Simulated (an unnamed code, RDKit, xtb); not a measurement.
# C5H9NO2: which of the isomers drawn lies lowest?, part 2 of 2

A sample of isomers of C5H9NO2 is drawn. Aim: find which of them has the lowest free energy at 298.15 K, then its properties. The sample is small against all isomers, and the most stable one of this formula need not be in it.

xtb, the unnamed code and PySCF; isolated molecules. The steps go on from the part before.

### 10 c356c at MP2/def2-TZVPP

input.yaml

```yaml
crystal:
  periodic: [false, false, false]
  atoms:
    - symbol: C
      position_ang: [0.226694, -2.046524, 1.606479]
    - symbol: C
      position_ang: [-0.047180, -0.743419, 1.740784]
    - symbol: C
      position_ang: [-0.190594, -0.274242, -0.591859]
    - symbol: C
      position_ang: [-0.487093, 0.895235, -1.517723]
    - symbol: C
      position_ang: [0.592467, 1.977532, -1.607010]
    - symbol: N
      position_ang: [1.112765, 2.369396, -0.411272]
    - symbol: O
      position_ang: [-0.251495, 0.170089, 0.760768]
    - symbol: O
      position_ang: [0.932020, 2.457393, -2.672890]
    - symbol: H
      position_ang: [0.325503, -2.547458, 0.643051]
    - symbol: H
      position_ang: [0.360007, -2.649134, 2.505593]
    - symbol: H
      position_ang: [-0.137682, -0.268894, 2.722354]
    - symbol: H
      position_ang: [-0.935558, -1.075912, -0.740117]
    - symbol: H
      position_ang: [0.807827, -0.702605, -0.795933]
    - symbol: H
      position_ang: [-1.433715, 1.366315, -1.201371]
    - symbol: H
      position_ang: [-0.631211, 0.523005, -2.540978]
    - symbol: H
      position_ang: [0.811457, 1.936152, 0.453866]
    - symbol: H
      position_ang: [1.829410, 3.084957, -0.411246]
basis:
  gaussian: {orbitals: def2-TZVPP}
correlation: {method: mp2, frozen_orbitals: {"N": 1, H: 0, C: 1, O: 1}}
```

Run with:

```console
$ dft run input.yaml --threads 2 --pin off --max-ram 5220MiB --events-out events.jsonl --progress --plain --runs-dir runs
```

What it wrote:

```text
Warning: RAYON_NUM_THREADS=2 ignored (pool sized by the plan → 2); use --threads N
Functional definition: HF
  name "HF"
  exchange = exact_x
  correlation = 0
2264 factors; integrals over basis functions are off by at most 1.1e-3 eV
mean field evaluation 1: about -10848.0132 eV, gradient 5.2e1 eV
mean field evaluation 2: about -10848.4674 eV, gradient 5.2e1 eV
mean field evaluation 4: about -10854.5865 eV, gradient 7.0e0 eV
mean field evaluation 8: about -10854.7265 eV, gradient 5.6e-1 eV
mean field evaluation 16: about -10854.7285 eV, gradient 3.0e-6 eV
mean field -10854.72852122 eV, -398.9039155556 hartree, gradient 3.0e-6 eV, S^2 0.000000; 0 other end points of the search recorded, 0 dependent functions left out
8 core orbitals not correlated: weight in the atoms' cores, before any rotation towards them, 1.000 or more for the frozen orbitals, at most 0.000 for the correlated occupied ones
reference -10854.72852122 eV, -398.9039155556 hartree; 23, 23 occupied and 343, 343 virtual orbitals, 2264 factors
second order -40.67892509 eV of doubles, -0.00000000 eV of singles
Total energy: -10895.40744631 eV, -400.3988384795 hartree
```

Wall time 26 s (2 threads of Intel Xeon at 2.70GHz, shared host); peak memory 1.5 GiB.

### 11 c031a at CCSD(T)/def2-SVP

input.yaml

```yaml
crystal:
  periodic: [false, false, false]
  atoms:
    - {symbol: C, position_ang: [0.660543, -1.612279, 2.647601]}
    - {symbol: C, position_ang: [1.735196, -1.258323, 1.931658]}
    - {symbol: C, position_ang: [0.908864, 0.869824, 1.270798]}
    - {symbol: C, position_ang: [1.358903, 2.084477, 0.479961]}
    - {symbol: C, position_ang: [1.517891, 1.850341, -1.007555]}
    - {symbol: N, position_ang: [1.784575, 0.774325, -1.622232]}
    - {symbol: O, position_ang: [1.936754, -0.109650, 1.244363]}
    - {symbol: O, position_ang: [1.352914, 3.001252, -1.697031]}
    - {symbol: H, position_ang: [0.659313, -2.581668, 3.147123]}
    - {symbol: H, position_ang: [-0.223413, -0.984100, 2.762222]}
    - {symbol: H, position_ang: [2.606238, -1.912642, 1.832597]}
    - {symbol: H, position_ang: [0.700018, 1.155387, 2.317391]}
    - {symbol: H, position_ang: [-0.019881, 0.445252, 0.846791]}
    - {symbol: H, position_ang: [0.631694, 2.898098, 0.623274]}
    - {symbol: H, position_ang: [2.319545, 2.450493, 0.881421]}
    - {symbol: H, position_ang: [1.921195, 0.003271, -0.966939]}
    - {symbol: H, position_ang: [1.512729, 2.774967, -2.629212]}
basis:
  gaussian: {orbitals: def2-SVP}
correlation: {method: ccsd_t, frozen_orbitals: {"N": 1, H: 0, C: 1, O: 1}}
```

Run with:

```console
$ dft run input.yaml --threads 2 --pin off --max-ram 5220MiB --events-out events.jsonl --progress --plain --runs-dir runs
```

What it wrote, cut to the lines that bear on the results:

```text
Warning: RAYON_NUM_THREADS=2 ignored (pool sized by the plan → 2); use --threads N
Functional definition: HF
  name "HF"
[...]
1601 factors; integrals over basis functions are off by at most 1.2e-3 eV
[...]
mean field -10841.53176487 eV, -398.4189437050 hartree, gradient 1.4e-6 eV, S^2 0.000000; 0 other end points of the search recorded, 0 dependent functions left out
8 core orbitals not correlated: weight in the atoms' cores, before any rotation towards them, 1.000 or more for the frozen orbitals, at most 0.000 for the correlated occupied ones
reference -10841.53176487 eV, -398.4189437050 hartree; 23, 23 occupied and 126, 126 virtual orbitals, 1601 factors
second order -32.82879916 eV of doubles, -0.00000000 eV of singles
cycle   1  -33.48246130 eV  change   -6.5e-1 eV  update   1.3e-1
[...]
cycle   9  -34.56684410 eV  change   -3.4e-6 eV  update   2.9e-5
perturbative correction -1.14104699 eV, -0.0419327035 hartree
Total energy: -10877.23965596 eV, -399.7311844988 hartree
```

Run time: 87 s. Hardware: 2 threads of Intel Xeon at 2.70GHz, shared host; peak memory 1.8 GiB.

### 12 The ranking

Energies in kcal/mol from c356c; G adds the thermal terms to the CCSD(T)/def2-SVP + MP2/def2-TZVPP - MP2/def2-SVP energy. The columns left of the relaxed level are at the tight-binding geometries.

```tsv
label	SMILES	spin	GFN2-xTB	HF/STO-3G	r2SCAN-D4/def2-SVP	B3LYP-D3(BJ)/def2-SVP	HF/def2-SVP	MP2/def2-SVP	CCSD(T)/def2-SVP + MP2/def2-TZVPP - MP2/def2-SVP	G	share at equilibrium	T1
c356c	C=COCCC(N)=O	singlet	0.0	0.0	0.0	0.0	0.0	0.0	0.0	0.0	100.0 %	0.014
c031a	C=COCCC(=N)O	singlet	11.0	7.5	15.8	15.1	15.2	14.3	11.4	11.5	< 0.1 %	0.013
c207b	C=COC/C=C(\N)O	singlet	19.6	21.8	25.0	25.1	27.3	26.8	23.1	22.4	< 0.1 %	0.013
```

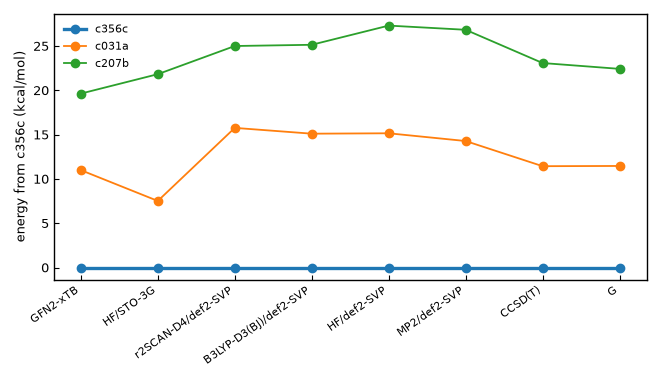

The finalists at each level, measured from c356c.

Lowest found: c356c, `C=COCCC(N)=O`, a singlet. Bond lengths: C1–C2 1.338 Å, C3–C4 1.521 Å, C4–C5 1.531 Å, C5–N6 1.362 Å, C2–O7 1.355 Å, C3–O7 1.425 Å, C5–O8 1.217 Å, C1–H9 1.090 Å, C1–H10 1.091 Å, C2–H11 1.094 Å, C3–H12 1.104 Å, C3–H13 1.105 Å, C4–H14 1.104 Å, C4–H15 1.098 Å, N6–H16 1.013 Å, N6–H17 1.013 Å. Some angles: C1–C2–O7 127.9°, C3–C4–C5 116.2°, C4–C3–O7 109.3°, C4–C5–N6 114.9°, C4–C5–O8 121.8°, N6–C5–O8 123.3°, C2–O7–C3 118.0°, C1–C2–H11 122.0°, O7–C2–H11 110.1°, C2–C1–H9 123.7°.

```xyz
17

C     0.2267   -2.0465    1.6065
C    -0.0472   -0.7434    1.7408
C    -0.1906   -0.2742   -0.5919
C    -0.4871    0.8952   -1.5177
C     0.5925    1.9775   -1.6070
N     1.1128    2.3694   -0.4113
O    -0.2515    0.1701    0.7608
O     0.9320    2.4574   -2.6729
H     0.3255   -2.5475    0.6431
H     0.3600   -2.6491    2.5056
H    -0.1377   -0.2689    2.7224
H    -0.9356   -1.0759   -0.7401
H     0.8078   -0.7026   -0.7959
H    -1.4337    1.3663   -1.2014
H    -0.6312    0.5230   -2.5410
H     0.8115    1.9362    0.4539
H     1.8294    3.0850   -0.4112
```

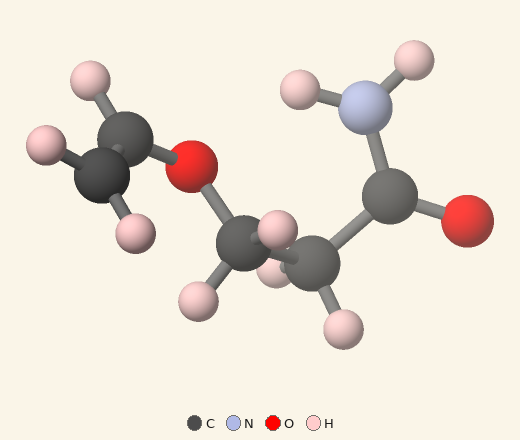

The lowest structure found, seen from a chosen angle (carbon dark grey, nitrogen light blue, oxygen red, hydrogen pink).

### 13 Outcome

The summary covers parts 1 to 2.

| quantity | value |
| --- | --- |
| lowest structure found | C=COCCC(N)=O, singlet |
| next finalist | C=COCCC(=N)O, singlet, 11.5 kcal/mol higher in G |
| share at equilibrium, among the finalists | 100.0 % |
| funnel | 16 starts, 15 minima at GFN2-xTB from these starts (17 with those found later), 10 screening runs, 3 relaxed, 3 ranked |

The search ends on `C=COCCC(N)=O`. Among the finalists first place is clear (11.5 kcal/mol); structures outside the list aren't covered. With 7 minima in the window unscreened, the next finalist need not be the second lowest, and margin and share hold for the finalists alone. GFN2-xTB, HF/STO-3G, r2SCAN-D4/def2-SVP, B3LYP-D3(BJ)/def2-SVP, HF/def2-SVP and MP2/def2-SVP already put its bonding pattern lowest among the structures in one piece. 7 minima inside the window were never screened. Lowest found is not proven lowest: the search is finite, and each finalist counts with one conformer. Only 4 drawn patterns were tried, so whole families of isomers are missing, and the result ranks only the part of this sample that was screened. The lowest isomer need not be the one that is made and kept in a bottle, which depends on barriers.
